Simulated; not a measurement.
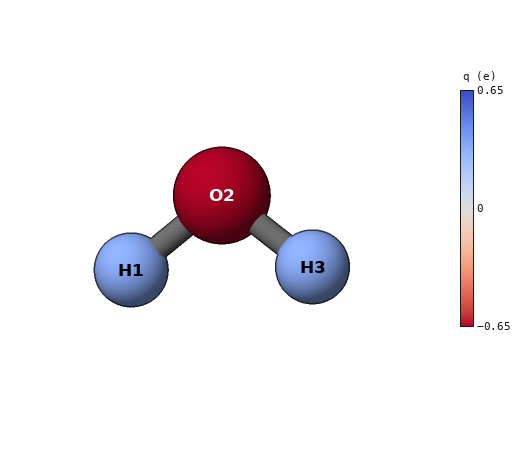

Atoms are coloured by their Mulliken charges. Computed geometry: PBE0-D4/def2-TZVP optimisation. Method: RKS PBE0-D4/def2-TZVP.

Give the Mulliken charges atom by atom.

```json
{"atom": "H1", "value (e)": "0.32"}
{"atom": "O2", "value (e)": "−0.65"}
{"atom": "H3", "value (e)": "0.32"}
```

Mulliken values depend strongly on the basis set and can even reverse the polarity of a bond.

Run time: a run of the PBE0-D4/def2-TZVP relaxation behind this (3 atoms in its input) needed 0.6 s on 4 threads of Intel Xeon Platinum 8488C. The host was shared, so the time is rough. The program was a development build.
